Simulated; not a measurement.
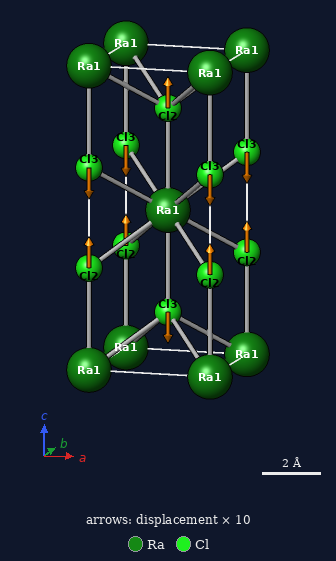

This is a relaxation of a crystal of RaCl$_{2}$ (built on the MoSi2 type) (coarse preliminary run). The starting structure is drawn; orange arrows show the displacements (the part carried along by the change of the cell is left out), magnified 10 times.

A ball-and-stick model of the conventional cell (2 times the calculation's cell), seen slightly off an axis. Lengths and directions refer to the drawn axes.

The calculation used DFT PBE, scalar-relativistic, plane waves, PAW. Settings: plane-wave cutoff 600 eV; k-point mesh 6 × 6 × 6; occupations gaussian; smearing width 0.05 eV; no spin polarisation; cell relaxed at fixed volume; force threshold 0.04 eV/Å; at most 40 steps.

**What did the optimiser do to the structure, and how much energy did it gain?**

The largest moves relative to the cell, 0.11 Å, are those of Cl2 and Cl3. Cl2 goes along +c. Ra stays in place. The drawn cell changes at constant volume: a = b 4.401 → 4.473 Å (+1.6 %), c 10.771 → 10.429 Å (−3.2 %). Near-neighbour distances that change, for instance: Ra1–Cl2 3.582 → 3.546 Å. Bond angles that change, for instance: Ra1–Cl2–Ra1 120.6° → 126.2°, Ra1–Cl2–Ra1 119.7° → 116.9°, Ra1–Cl2–Ra1 75.8° → 78.2°. The space group stays I4/mmm (No. 139). Over 2 accepted moves (3 points after the start) the energy falls by 0.130 eV per cell of the calculation. Largest force component: 0.7 eV/Å at the start, 0.0044 eV/Å at the end. The pressure goes from −3.58 to −3.04 GPa. The SCF was repeated once at an unchanged geometry on a basis and grid sized afresh for the cell, which shifted the energy by less than 0.05 meV per cell of the calculation at most. The run took about 70 core-seconds on a shared host.
